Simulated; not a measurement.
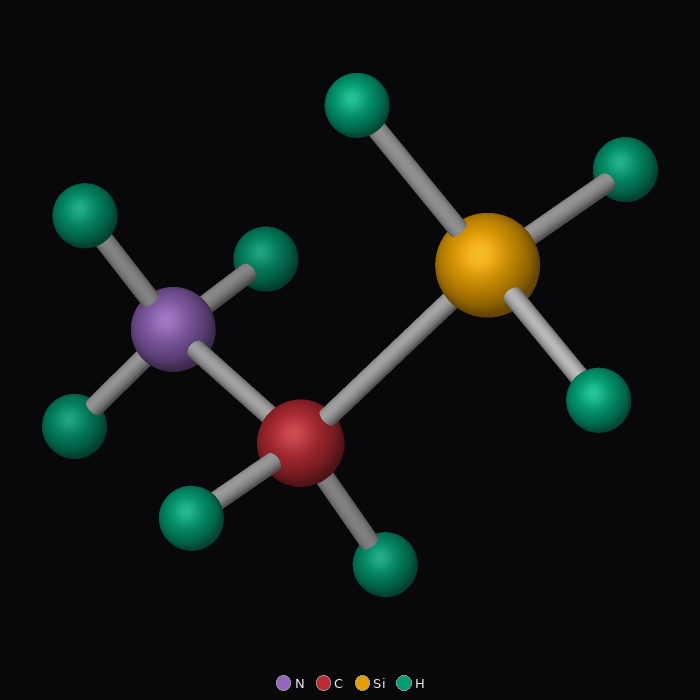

State: charge +1, singlet. Computed geometry: PBE0-D4/def2-TZVP optimisation. No frequency run is at hand to confirm it as a minimum.

Give the structural formula.

SMILES: [NH3+]C[SiH3]

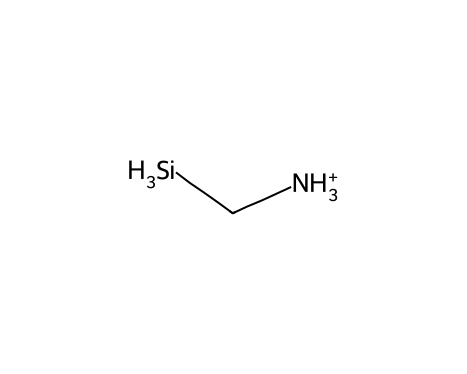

The PBE0-D4/def2-TZVP relaxation behind this (11 atoms in its input) took 21 s of wall time on 2 threads of Arm Neoverse V2. The host was shared, so the time is rough. The program was a development build.
